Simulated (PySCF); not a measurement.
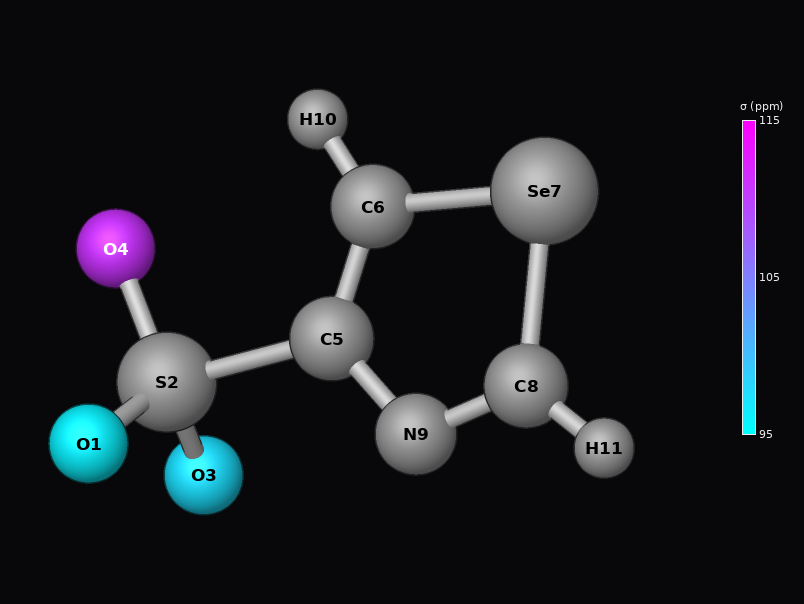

Atoms are coloured by their isotropic NMR shieldings (O only, the others grey). State: charge −1, singlet. Geometry: an end point of a reaction path computed with GFN2-xTB. Properties computed with GIAO PBE0/pcSseg-1 NMR shielding, non-relativistic, gas phase (PySCF 2.14.0).

List the isotropic NMR shieldings of the O atoms.

```
atom  σ (ppm)
  O1     96.1
  O3     97.5
  O4    110.9
```

Timing: the PBE0/pcSseg-1 NMR shielding run behind this (11 atoms in its input) took 36 s of wall time on one thread of Intel Xeon Platinum 8488C, with a peak memory of 0.88 GiB. The host was shared with other jobs.
